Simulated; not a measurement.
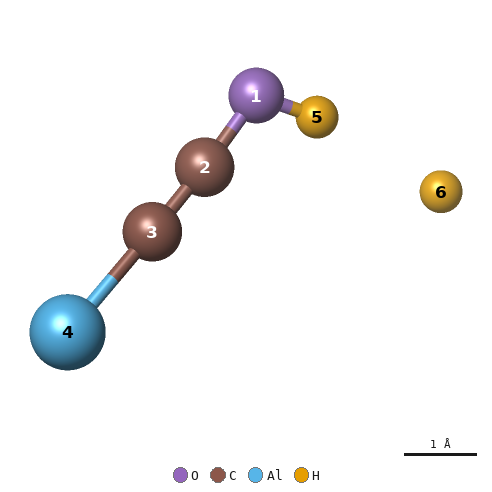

Numbered structure. The species is neutral and a spin doublet. The geometry was computed by an optimisation with PBE0-D4/def2-TZVP. No frequency run is at hand to confirm it as a minimum.

What are the angles C2–O1–H5, O1–C2–C3, C2–C3–Al4?

```json
{"angle": "C2–O1–H5", "degrees": "110.6"}
{"angle": "O1–C2–C3", "degrees": "176.9"}
{"angle": "C2–C3–Al4", "degrees": "178.9"}
```

Time and hardware: the PBE0-D4/def2-TZVP run behind this (6 atoms in its input) took 4 min (wall time) on 2 threads of Arm Neoverse V2. The host was shared, and the program was a development build.
